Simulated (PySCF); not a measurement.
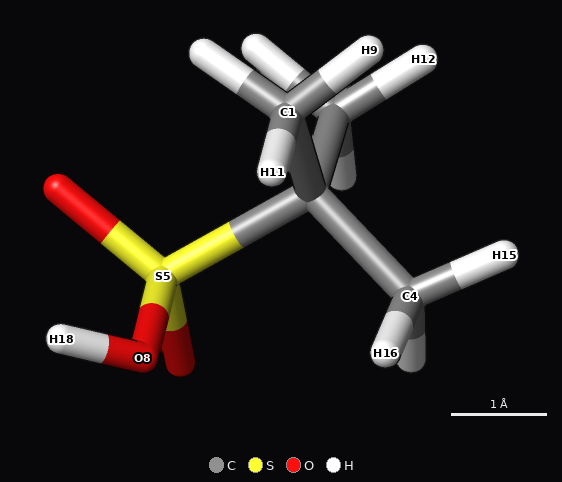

**Figure 1.** The structure as given in the input (stick view, seen at a tilt; atoms are numbered from 1 in the order of the input). Bond lengths as drawn: C–C 1.51 to 1.52 Å, C–H 1.09 Å, C–S 1.83 Å, H–O 0.96 Å and O–S 1.43 to 1.63 Å.

## C4H10O3S: NMR shielding calculation

- system: C4H10O3S
- method: GIAO PBE0/6-311G** NMR shielding, non-relativistic, gas phase (PySCF 2.14.0)

The geometry comes from this level: GFN2-xTB. It belongs to a series of runs on one base structure; here: PBE0/6-311G**; guess vsap. Figures and captions count atoms from 1; the log counts them from 0 in places.

**The input**
```
{"job": {"kind": "nmr", "xc": "PBE0", "basis": "6-311G**", "pop": true, "scf": {"guess": "vsap"}}, "charge": 0, "multiplicity": 1}
C     -0.047625     0.484063     1.475179
C     -0.296007     0.169003     0.016222
C     -1.644986    -0.483886    -0.218325
C     -0.026635     1.328087    -0.917533
S      0.904473    -1.126321    -0.450678
O      0.860955    -2.229930     0.465468
O      0.806746    -1.408064    -1.846983
O      2.324118    -0.373076    -0.177964
H     -0.813625     1.157244     1.856901
H     -0.067965    -0.437478     2.052706
H      0.924244     0.955096     1.601626
H     -2.456073     0.201435     0.022104
H     -1.730525    -0.785330    -1.259594
H     -1.734506    -1.372550     0.402561
H     -0.752402     2.125466    -0.766186
H      0.973040     1.719766    -0.746497
H     -0.084607     0.980989    -1.946305
H      2.852621    -0.898196     0.425641
```

The first line tells a small driver script what to run in PySCF; the rest is the geometry in Å.

Run on 1 CPU thread, shared host.

Launch command:
```bash
OMP_NUM_THREADS=1 python <driver script> task.json out
```

**What the program printed**
```
final grid: 143928 points
cycle   1  E = -774.5355264116  dE =  5.124e+00  |g| = 4.974e+00  |ddm| = 1.711e+01
cycle   2  E = -739.4314214175  dE =  3.510e+01  |g| = 1.208e+01  |ddm| = 1.859e+01
cycle   3  E = -778.8816450953  dE = -3.945e+01  |g| = 3.528e+00  |ddm| = 8.322e+00
cycle   4  E = -781.1661914856  dE = -2.285e+00  |g| = 1.709e+00  |ddm| = 4.280e+00
cycle   5  E = -781.7663748991  dE = -6.002e-01  |g| = 4.473e-01  |ddm| = 2.067e+00
cycle   6  E = -781.7769834558  dE = -1.061e-02  |g| = 4.172e-01  |ddm| = 6.901e-01
cycle   7  E = -781.8082406269  dE = -3.126e-02  |g| = 4.663e-02  |ddm| = 3.092e-01
cycle   8  E = -781.8086105645  dE = -3.699e-04  |g| = 1.973e-02  |ddm| = 5.345e-02
cycle   9  E = -781.8086790566  dE = -6.849e-05  |g| = 7.540e-03  |ddm| = 1.862e-02
cycle  10  E = -781.8086879378  dE = -8.881e-06  |g| = 2.786e-03  |ddm| = 7.705e-03
cycle  11  E = -781.8086894013  dE = -1.464e-06  |g| = 3.217e-04  |ddm| = 2.253e-03
cycle  12  E = -781.8086894240  dE = -2.272e-08  |g| = 7.770e-05  |ddm| = 3.848e-04
cycle  13  E = -781.8086894248  dE = -7.674e-10  |g| = 6.440e-05  |ddm| = 1.287e-04
cycle  14  E = -781.8086894255  dE = -7.058e-10  |g| = 1.311e-05  |ddm| = 4.934e-05
converged SCF energy = -781.8086894255

GIAO shielding tensors (ppm)
atom      isotropic    diamagn.    paramagn.     s11        s22        s33       span
  0 C      166.203     248.124     -81.921    151.067    155.317    192.223     41.156
  1 C      123.184     252.804    -129.620    101.583    105.574    162.395     60.812
  2 C      168.207     247.791     -79.584    154.911    156.939    192.773     37.862
  3 C      166.724     247.664     -80.940    152.617    156.062    191.493     38.877
  4 S      156.510    1047.062    -890.551     32.278    141.728    295.525    263.247
  5 O      129.950     396.978    -267.028     73.834    147.956    168.061     94.226
  6 O      120.670     396.513    -275.842     76.887    118.287    166.837     89.950
  7 O      147.656     395.238    -247.583     53.428     92.414    297.125    243.696
  8 H       31.002      31.302      -0.300     27.126     28.563     37.317     10.191
  9 H       30.282      31.619      -1.337     26.222     29.265     35.359      9.138
 10 H       30.621      31.600      -0.979     26.592     29.324     35.948      9.356
 11 H       31.108      31.003       0.105     27.385     28.496     37.441     10.056
 12 H       30.528      31.073      -0.546     26.199     29.296     36.089      9.890
 13 H       30.540      31.091      -0.551     26.281     29.237     36.103      9.823
 14 H       31.001      31.073      -0.072     27.160     28.457     37.386     10.226
 15 H       30.451      31.021      -0.570     26.116     29.441     35.796      9.680
 16 H       30.240      31.175      -0.935     26.085     29.247     35.389      9.304
 17 H       28.087      31.378      -3.291     22.676     23.615     37.970     15.294
```

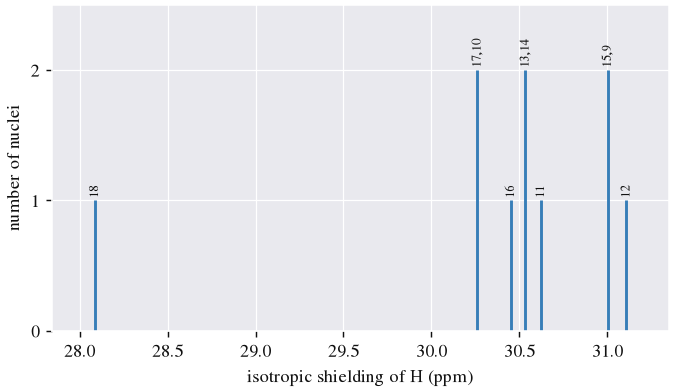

**Figure 2.** Isotropic shieldings of the hydrogen nuclei in this fixed geometry, labelled by atom number; shielding grows to the right, so chemical shift grows to the left. The least shielded is H18 (28.1 ppm), the most shielded H12 (31.1 ppm).

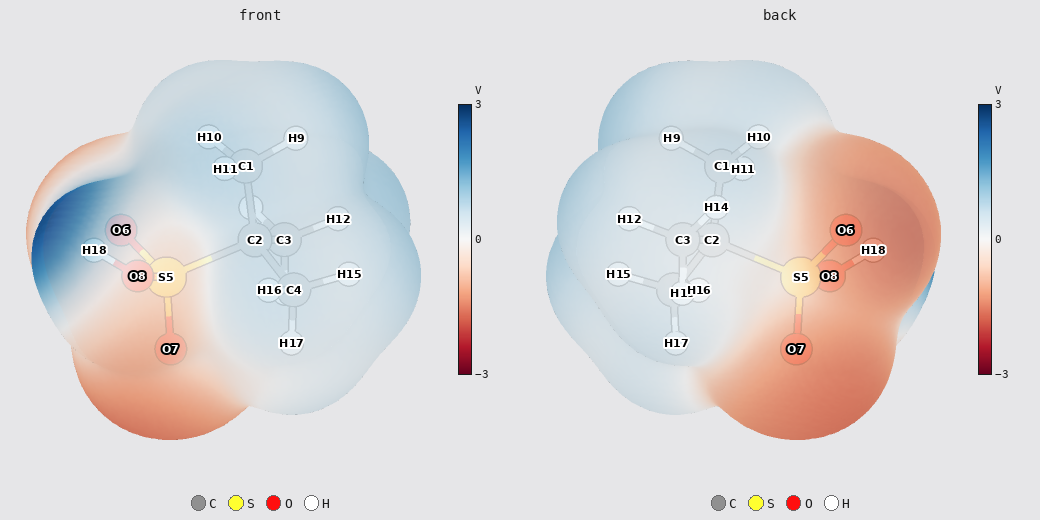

**Figure 3.** The molecular electrostatic potential painted on the density surface at 0.001 e/bohr³, seen at a tilt and from behind; red is negative and blue positive. A positive charge is drawn to the negative regions and a negative charge to the positive ones.

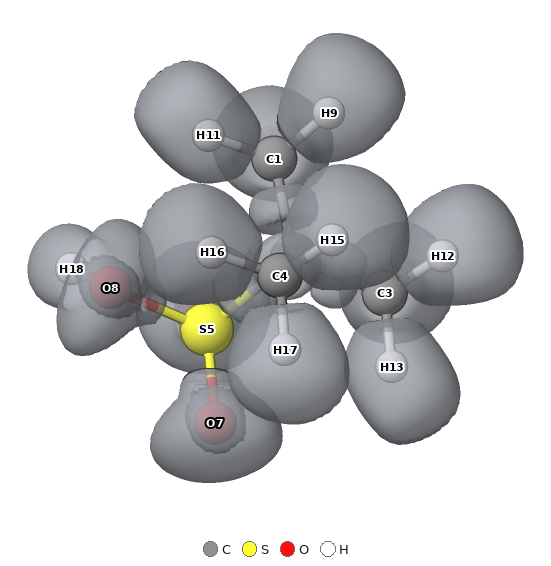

**Figure 4.** Isosurface of the ELF at 0.75 (grey), seen at a tilt. Only the valence region is drawn (cores and ρ < 0.01 e/Å³ removed). Along the contacts the grid gives the following. S–O (1.43 Å): the ELF peaks at about 0.85 between the atoms (a shared but strongly polarised pair). C–C (1.51 Å): the ELF peaks at about 0.95 between the atoms, as expected for localised, shared-pair bonding.

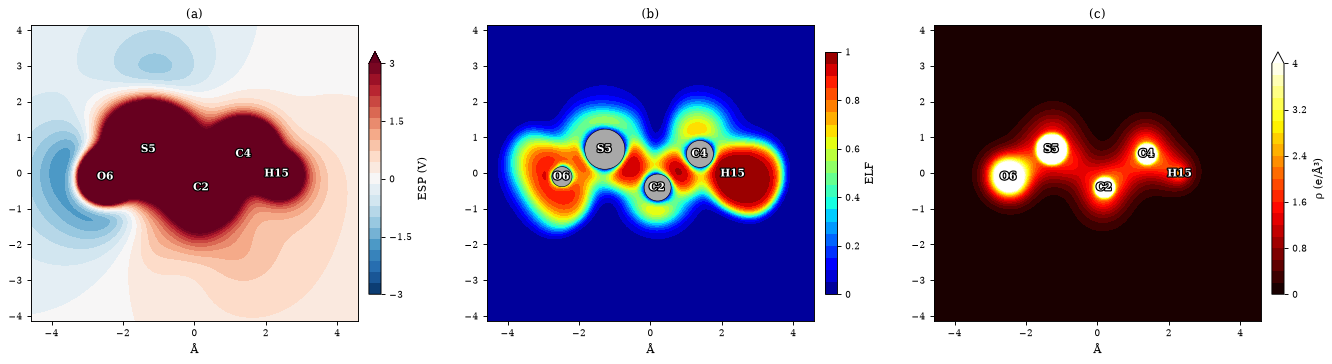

**Figure 5.** (a) molecular electrostatic potential; (b) ELF; (c) electron density on the plane of atoms C4, C2 and S5. Grey discs, where drawn, cover atomic cores. C–S (1.83 Å): ρ is about 1.3 e/Å³ halfway; the ELF peaks at about 0.95 between the atoms, which marks a shared electron pair. C–H (1.09 Å): ρ at the midpoint is about 2 e/Å³; the ELF climbs to about 1 towards the hydrogen, as it does in any bond to H; a covalent bond by its length.

**Results in brief**

- outcome: converged
- total energy: −781.808689 hartree
- HOMO: −8.73 eV
- LUMO: 0.62 eV
- dipole moment: 3.95 D
- isotropic shielding, C: 123.2 to 168.2 ppm
- isotropic shielding, S: 156.5 ppm
- isotropic shielding, O: 120.7 to 147.7 ppm
- isotropic shielding, H: 28.1 to 31.1 ppm
- wall time: 47 s
- peak memory: 0.85 GiB

**Remarks**

Settings chosen away from the usual ones: PBE0/6-311G**; guess vsap.

Hardware used: one thread of Arm Neoverse V2. The machine was shared with other jobs.
